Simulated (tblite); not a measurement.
## C5H6O2Si: geometry relaxation (part 1 of 2)

C5H6O2Si, computed with GFN2-xTB geometry optimisation, gas phase (tblite 0.8.0).

It belongs to a series of runs on one base structure; here: H on C replaced by OCHO.

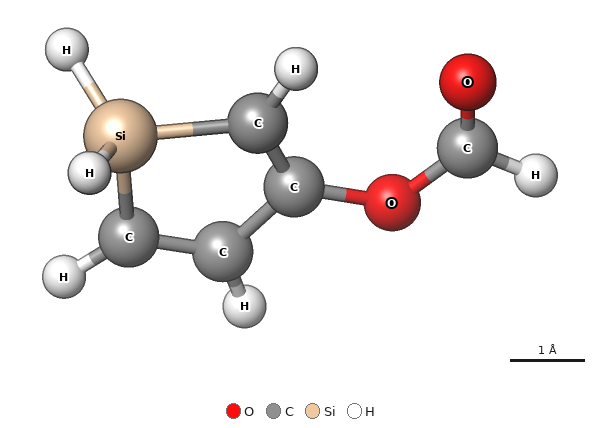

The structure as given in the input (ball-and-stick view, seen at a tilt). Bond lengths as drawn: C–C 1.34 to 1.45 Å, C–H 1.08 to 1.11 Å, C–O 1.22 to 1.41 Å, C–Si 1.88 Å and H–Si 1.48 Å.

Key numbers:

| quantity | value |
| --- | --- |
| outcome | converged |
| total energy | −641.2051 eV |
| hardware | 1 CPU thread, shared host |
| wall time | 0.88 s |
| peak memory | 0.18 GiB |

Input:
```
{"job": {"kind": "relax", "xc": "GFN2-xTB", "basis": "xTB"}, "charge": 0, "multiplicity": 1}
O      2.965500     1.037100     0.152800
C      2.834700    -0.144200    -0.107800
O      1.718100    -0.902100    -0.229800
C      0.425300    -0.354900    -0.098400
C      0.052900     0.899900     0.196300
Si    -1.818500     1.047200     0.259300
C     -1.899100    -0.785200    -0.132800
C     -0.660300    -1.304300    -0.263700
H      3.705700    -0.819800    -0.259000
H      0.675700     1.761000     0.363500
H     -2.314600     1.348300     1.623600
H     -2.370400     1.873500    -0.834300
H     -2.845700    -1.306200    -0.209100
H     -0.469900    -2.350700    -0.497700
```

The first line tells a small driver script what to run in tblite; the rest is the geometry in Å.

Command:
```bash
OMP_NUM_THREADS=1 python <driver script> task.json out
```

The program's output:
```
step      E/eV     max force
  0    -641.02729    2.068
  1    -641.08839    1.935
  2    -641.12153    0.477
  3    -641.13730    0.416
  4    -641.16857    0.518
  5    -641.18234    0.364
  6    -641.19380    0.234
  7    -641.19928    0.189
  8    -641.20196    0.102
  9    -641.20278    0.080
 10    -641.20318    0.059
 11    -641.20362    0.062
 12    -641.20399    0.059
 13    -641.20421    0.037
 14    -641.20435    0.039
 15    -641.20451    0.035
 16    -641.20466    0.034
 17    -641.20476    0.029
 18    -641.20483    0.023
 19    -641.20489    0.026
 20    -641.20494    0.019
 21    -641.20497    0.017
 22    -641.20499    0.016
 23    -641.20502    0.018
 24    -641.20505    0.024
 25    -641.20509    0.019
 26    -641.20511    0.008
```

Trajectory as extended XYZ (Å, eV, eV/Å), 27 frames, from step=0 to step=26:
```
14
Properties=species:S:1:pos:R:3:forces:R:3 step=0 energy=-641.02729
O     2.9655    1.0371    0.1528   -0.5710  -1.9280  -0.4850
C     2.8347   -0.1442   -0.1078   -0.3110   0.7580   0.3790
O     1.7181   -0.9021   -0.2298    0.4260   1.3810   0.1520
C     0.4253   -0.3549   -0.0984    0.5770   0.2710   0.2210
C     0.0529    0.8999    0.1963    0.1800   0.3760  -0.0080
Si   -1.8185    1.0472    0.2593   -0.0780   0.1120   0.1020
C    -1.8991   -0.7852   -0.1328    0.0910  -0.2650   0.0000
C    -0.6603   -1.3043   -0.2637   -1.1970  -0.3720  -0.1650
H     3.7057   -0.8198   -0.2590   -0.2750   0.1160  -0.0220
H     0.6757    1.7610    0.3635    0.4000  -0.3460  -0.0750
H    -2.3146    1.3483    1.6236    0.0800   0.0090  -0.3740
H    -2.3704    1.8735   -0.8343    0.0790  -0.0960   0.2830
H    -2.8457   -1.3062   -0.2091    0.4790  -0.3440  -0.1050
H    -0.4699   -2.3507   -0.4977    0.1200   0.3280   0.0960
14
Properties=species:S:1:pos:R:3:forces:R:3 step=1 energy=-641.08839
O     2.9573    1.0095    0.1458   -0.1640   1.3290   0.2440
C     2.8302   -0.1334   -0.1024   -0.1360  -1.9100  -0.2780
O     1.7242   -0.8823   -0.2277   -0.0160   0.6560   0.0520
C     0.4335   -0.3511   -0.0952   -0.1320   0.2240   0.1790
C     0.0555    0.9052    0.1962    0.0040  -0.0060  -0.0670
Si   -1.8196    1.0488    0.2607    0.0810  -0.0230   0.0300
C    -1.8978   -0.7890   -0.1328   -0.4160   0.1090   0.0800
C    -0.6774   -1.3096   -0.2661    0.1200  -0.0160  -0.0850
H     3.7017   -0.8182   -0.2593   -0.3020   0.0580  -0.0180
H     0.6815    1.7561    0.3624    0.4850  -0.1350  -0.0340
H    -2.3135    1.3484    1.6183    0.0320   0.0320  -0.2650
H    -2.3692    1.8722   -0.8303    0.0410  -0.0560   0.2270
H    -2.8389   -1.3111   -0.2106    0.3130  -0.3670  -0.1060
H    -0.4682   -2.3460   -0.4963    0.0900   0.1050   0.0400
14
Properties=species:S:1:pos:R:3:forces:R:3 step=2 energy=-641.12153
O     2.9522    1.0139    0.1459   -0.1740  -0.1750  -0.0620
C     2.8269   -0.1512   -0.1034    0.1530   0.3440   0.1410
O     1.7264   -0.8669   -0.2262   -0.4330  -0.0800  -0.0550
C     0.4353   -0.3469   -0.0919   -0.3640   0.1080   0.1080
C     0.0565    0.9073    0.1954   -0.0610   0.0630  -0.0290
Si   -1.8191    1.0492    0.2617    0.1150  -0.0660  -0.0130
C    -1.9021   -0.7892   -0.1319   -0.1670   0.1520   0.0730
C    -0.6829   -1.3119   -0.2680    0.3480   0.2930   0.0090
H     3.6967   -0.8168   -0.2597   -0.0990  -0.1170  -0.0420
H     0.6893    1.7526    0.3616    0.4650  -0.1020  -0.0290
H    -2.3127    1.3489    1.6131    0.0030   0.0490  -0.1720
H    -2.3683    1.8710   -0.8260    0.0200  -0.0240   0.1780
H    -2.8326   -1.3173   -0.2124    0.1090  -0.4180  -0.1110
H    -0.4665   -2.3429   -0.4953    0.0840  -0.0260   0.0040
14
Properties=species:S:1:pos:R:3:forces:R:3 step=3 energy=-641.13730
O     2.9482    1.0130    0.1451   -0.1010  -0.1010  -0.0320
C     2.8280   -0.1519   -0.1018   -0.0740   0.3000   0.0970
O     1.7209   -0.8634   -0.2265   -0.2820  -0.1160  -0.0410
C     0.4307   -0.3442   -0.0894   -0.1850   0.0140   0.0460
C     0.0560    0.9088    0.1947   -0.0210   0.2690   0.0300
Si   -1.8173    1.0484    0.2617    0.0650  -0.0220  -0.0130
C    -1.9058   -0.7871   -0.1305    0.1620  -0.0230   0.0200
C    -0.6795   -1.3085   -0.2684   -0.0300   0.2620   0.0350
H     3.6937   -0.8181   -0.2603   -0.0610  -0.1420  -0.0380
H     0.6983    1.7501    0.3609    0.3790  -0.1520  -0.0390
H    -2.3124    1.3497    1.6091   -0.0080   0.0560  -0.1190
H    -2.3678    1.8703   -0.8222    0.0090  -0.0040   0.1430
H    -2.8291   -1.3251   -0.2145    0.0700  -0.3970  -0.1040
H    -0.4648   -2.3424   -0.4949    0.0770   0.0560   0.0160
14
Properties=species:S:1:pos:R:3:forces:R:3 step=4 energy=-641.16857
O     2.9348    1.0117    0.1429    0.0830   0.0190   0.0400
C     2.8250   -0.1538   -0.0964   -0.4730   0.2080  -0.0380
O     1.7025   -0.8527   -0.2278    0.0770  -0.2650   0.0010
C     0.4169   -0.3365   -0.0815    0.1340   0.2100  -0.0380
C     0.0549    0.9227    0.1943    0.1310   0.1860   0.0590
Si   -1.8115    1.0463    0.2619   -0.0510   0.0750  -0.0130
C    -1.9084   -0.7847   -0.1270    0.0100  -0.2620  -0.0580
C    -0.6781   -1.2941   -0.2690   -0.1490  -0.2640   0.0080
H     3.6835   -0.8247   -0.2631   -0.0620  -0.1250  -0.0020
H     0.7323    1.7381    0.3578    0.2100  -0.1020  -0.0320
H    -2.3117    1.3535    1.5948   -0.0610   0.0760   0.0760
H    -2.3659    1.8683   -0.8080   -0.0450   0.0740  -0.0040
H    -2.8169   -1.3568   -0.2231    0.1710  -0.1660  -0.0550
H    -0.4580   -2.3375   -0.4931    0.0240   0.3370   0.0570
14
Properties=species:S:1:pos:R:3:forces:R:3 step=5 energy=-641.18234
O     2.9288    1.0116    0.1424    0.1070   0.1150   0.0740
C     2.8163   -0.1527   -0.0943   -0.3430  -0.0040  -0.1220
O     1.6942   -0.8505   -0.2283    0.1130  -0.2250   0.0340
C     0.4116   -0.3280   -0.0775    0.1620  -0.0280  -0.1280
C     0.0565    0.9315    0.1946    0.1350   0.1820   0.0760
Si   -1.8093    1.0464    0.2619   -0.0730   0.0240  -0.0140
C    -1.9122   -0.7870   -0.1259    0.2160  -0.2640  -0.0790
C    -0.6781   -1.2920   -0.2695   -0.2520  -0.0030   0.0930
H     3.6766   -0.8299   -0.2646   -0.1620  -0.0240   0.0320
H     0.7539    1.7304    0.3558    0.1220  -0.0410  -0.0200
H    -2.3123    1.3566    1.5884   -0.0820   0.0830   0.1600
H    -2.3657    1.8684   -0.8005   -0.0750   0.1180  -0.0850
H    -2.8071   -1.3759   -0.2284    0.0730  -0.1210  -0.0390
H    -0.4540   -2.3294   -0.4912    0.0590   0.1870   0.0190
14
Properties=species:S:1:pos:R:3:forces:R:3 step=6 energy=-641.19380
O     2.9248    1.0129    0.1431    0.0550   0.0160   0.0480
C     2.8047   -0.1514   -0.0946   -0.1170  -0.0710  -0.1260
O     1.6871   -0.8527   -0.2282    0.0890  -0.0940   0.0560
C     0.4081   -0.3215   -0.0764    0.1180  -0.0610  -0.1270
C     0.0601    0.9415    0.1960    0.1180  -0.0200   0.0350
Si   -1.8082    1.0462    0.2615   -0.0730  -0.0160   0.0040
C    -1.9129   -0.7925   -0.1260    0.0490  -0.0690  -0.0410
C    -0.6800   -1.2877   -0.2678   -0.0120   0.0150   0.0840
H     3.6665   -0.8344   -0.2652   -0.2210   0.0620   0.0470
H     0.7765    1.7233    0.3536    0.0520   0.0350  -0.0040
H    -2.3144    1.3611    1.5855   -0.0780   0.0710   0.1710
H    -2.3670    1.8707   -0.7953   -0.0840   0.1260  -0.1210
H    -2.7970   -1.3959   -0.2341    0.0210  -0.0640  -0.0200
H    -0.4490   -2.3201   -0.4894    0.0830   0.0720  -0.0040
14
Properties=species:S:1:pos:R:3:forces:R:3 step=7 energy=-641.19928
O     2.9240    1.0129    0.1442   -0.0050  -0.0360   0.0160
C     2.7972   -0.1506   -0.0969    0.0460  -0.0660  -0.0720
O     1.6851   -0.8562   -0.2271    0.0130  -0.0090   0.0400
C     0.4084   -0.3191   -0.0782    0.0490  -0.0640  -0.0770
C     0.0641    0.9453    0.1972    0.0510  -0.1050   0.0040
Si   -1.8090    1.0459    0.2614   -0.0460  -0.0050   0.0170
C    -1.9133   -0.7961   -0.1267    0.0050   0.0410  -0.0120
C    -0.6798   -1.2861   -0.2655    0.0740   0.0670   0.0580
H     3.6576   -0.8355   -0.2646   -0.1770   0.0600   0.0300
H     0.7882    1.7208    0.3525    0.0110   0.0520   0.0010
H    -2.3170    1.3646    1.5876   -0.0530   0.0490   0.1110
H    -2.3693    1.8744   -0.7952   -0.0620   0.0900  -0.0870
H    -2.7918   -1.4065   -0.2372   -0.0060  -0.0440  -0.0110
H    -0.4450   -2.3142   -0.4886    0.1000  -0.0310  -0.0190
14
Properties=species:S:1:pos:R:3:forces:R:3 step=8 energy=-641.20196
O     2.9238    1.0122    0.1451   -0.0370  -0.0440  -0.0080
C     2.7937   -0.1507   -0.0994    0.0730  -0.0270  -0.0080
O     1.6846   -0.8590   -0.2259   -0.0210   0.0220   0.0110
C     0.4099   -0.3189   -0.0807    0.0060  -0.0390  -0.0180
C     0.0672    0.9452    0.1980   -0.0010  -0.0700  -0.0040
Si   -1.8105    1.0459    0.2617   -0.0170   0.0260   0.0190
C    -1.9130   -0.7975   -0.1275   -0.0290   0.0700   0.0030
C    -0.6787   -1.2845   -0.2633    0.0860   0.0210   0.0120
H     3.6501   -0.8352   -0.2637   -0.0750   0.0050   0.0020
H     0.7938    1.7206    0.3520   -0.0320   0.0230  -0.0030
H    -2.3194    1.3673    1.5910   -0.0260   0.0290   0.0440
H    -2.3716    1.8779   -0.7971   -0.0310   0.0450  -0.0330
H    -2.7894   -1.4123   -0.2388    0.0100  -0.0180  -0.0040
H    -0.4412   -2.3115   -0.4885    0.0920  -0.0430  -0.0130
14
Properties=species:S:1:pos:R:3:forces:R:3 step=9 energy=-641.20278
O     2.9236    1.0113    0.1453   -0.0350  -0.0190  -0.0110
C     2.7937   -0.1510   -0.1004    0.0290  -0.0090   0.0180
O     1.6848   -0.8598   -0.2254   -0.0140   0.0100  -0.0070
C     0.4110   -0.3199   -0.0820   -0.0140   0.0040   0.0160
C     0.0681    0.9439    0.1983   -0.0260  -0.0400  -0.0060
Si   -1.8115    1.0465    0.2621    0.0000   0.0380   0.0140
C    -1.9129   -0.7970   -0.1279    0.0100   0.0370   0.0010
C    -0.6774   -1.2843   -0.2624    0.0230  -0.0020  -0.0080
H     3.6471   -0.8350   -0.2634   -0.0060  -0.0370  -0.0140
H     0.7937    1.7211    0.3519   -0.0400   0.0040  -0.0050
H    -2.3205    1.3686    1.5933   -0.0130   0.0220   0.0100
H    -2.3729    1.8799   -0.7986   -0.0140   0.0210   0.0000
H    -2.7888   -1.4134   -0.2391    0.0250  -0.0050  -0.0010
H    -0.4386   -2.3114   -0.4888    0.0760  -0.0250  -0.0050
14
Properties=species:S:1:pos:R:3:forces:R:3 step=10 energy=-641.20318
O     2.9230    1.0107    0.1452   -0.0220  -0.0020  -0.0080
C     2.7942   -0.1515   -0.1006   -0.0090  -0.0040   0.0210
O     1.6849   -0.8600   -0.2252   -0.0080  -0.0020  -0.0120
C     0.4114   -0.3203   -0.0824   -0.0090  -0.0040   0.0190
C     0.0680    0.9426    0.1983   -0.0290   0.0210   0.0040
Si   -1.8119    1.0475    0.2625    0.0020   0.0330   0.0070
C    -1.9124   -0.7962   -0.1280    0.0130   0.0060  -0.0020
C    -0.6767   -1.2843   -0.2622    0.0030  -0.0230  -0.0170
H     3.6459   -0.8355   -0.2635    0.0240  -0.0510  -0.0180
H     0.7925    1.7215    0.3518   -0.0450  -0.0110  -0.0070
H    -2.3213    1.3694    1.5945   -0.0080   0.0190  -0.0050
H    -2.3737    1.8811   -0.7994   -0.0060   0.0100   0.0160
H    -2.7883   -1.4135   -0.2392    0.0360   0.0060   0.0000
H    -0.4362   -2.3119   -0.4890    0.0590   0.0020   0.0020
14
Properties=species:S:1:pos:R:3:forces:R:3 step=11 energy=-641.20362
O     2.9218    1.0100    0.1450   -0.0030   0.0080  -0.0040
C     2.7945   -0.1523   -0.1003   -0.0380  -0.0060   0.0130
O     1.6847   -0.8602   -0.2253    0.0020  -0.0180  -0.0130
C     0.4116   -0.3210   -0.0823   -0.0110   0.0290   0.0250
C     0.0672    0.9419    0.1985   -0.0270   0.0240   0.0030
Si   -1.8124    1.0493    0.2631   -0.0010   0.0130  -0.0020
C    -1.9117   -0.7952   -0.1283    0.0420  -0.0280  -0.0070
C    -0.6758   -1.2847   -0.2623   -0.0340  -0.0220  -0.0160
H     3.6449   -0.8372   -0.2640    0.0370  -0.0470  -0.0150
H     0.7904    1.7217    0.3514   -0.0330  -0.0070  -0.0050
H    -2.3222    1.3708    1.5957   -0.0030   0.0160  -0.0170
H    -2.3748    1.8826   -0.7998    0.0000   0.0020   0.0280
H    -2.7869   -1.4138   -0.2393    0.0330   0.0130   0.0010
H    -0.4322   -2.3124   -0.4891    0.0350   0.0230   0.0070
14
Properties=species:S:1:pos:R:3:forces:R:3 step=12 energy=-641.20399
O     2.9203    1.0094    0.1446    0.0130   0.0000   0.0000
C     2.7942   -0.1532   -0.0999   -0.0390  -0.0120  -0.0010
O     1.6842   -0.8604   -0.2256   -0.0010  -0.0180  -0.0060
C     0.4113   -0.3208   -0.0817    0.0030   0.0040   0.0110
C     0.0661    0.9414    0.1986   -0.0150   0.0560   0.0100
Si   -1.8128    1.0510    0.2637   -0.0090  -0.0160  -0.0080
C    -1.9105   -0.7946   -0.1285    0.0220  -0.0360  -0.0060
C    -0.6752   -1.2851   -0.2627   -0.0120  -0.0170  -0.0100
H     3.6441   -0.8396   -0.2647    0.0270  -0.0240  -0.0060
H     0.7888    1.7216    0.3510   -0.0260  -0.0010  -0.0030
H    -2.3233    1.3726    1.5963   -0.0010   0.0140  -0.0220
H    -2.3757    1.8841   -0.7994    0.0030  -0.0020   0.0320
H    -2.7846   -1.4146   -0.2396    0.0220   0.0180   0.0010
H    -0.4276   -2.3123   -0.4891    0.0120   0.0340   0.0090
14
Properties=species:S:1:pos:R:3:forces:R:3 step=13 energy=-641.20421
O     2.9194    1.0088    0.1444    0.0180  -0.0130   0.0000
C     2.7935   -0.1540   -0.0996   -0.0170  -0.0160  -0.0120
O     1.6834   -0.8608   -0.2259   -0.0020  -0.0130   0.0010
C     0.4109   -0.3205   -0.0811    0.0020   0.0230   0.0060
C     0.0652    0.9422    0.1988   -0.0060   0.0130   0.0020
Si   -1.8131    1.0516    0.2639   -0.0140  -0.0330  -0.0090
C    -1.9097   -0.7947   -0.1287    0.0210  -0.0270  -0.0040
C    -0.6747   -1.2854   -0.2630   -0.0030   0.0060   0.0010
H     3.6438   -0.8415   -0.2653    0.0070  -0.0020   0.0010
H     0.7878    1.7214    0.3507   -0.0100   0.0190   0.0020
H    -2.3240    1.3740    1.5961   -0.0010   0.0110  -0.0210
H    -2.3763    1.8851   -0.7985    0.0010   0.0000   0.0270
H    -2.7827   -1.4152   -0.2399    0.0010   0.0100  -0.0010
H    -0.4244   -2.3116   -0.4889    0.0030   0.0220   0.0050
```

Hardware: one thread of AMD EPYC. The machine was shared with other jobs.
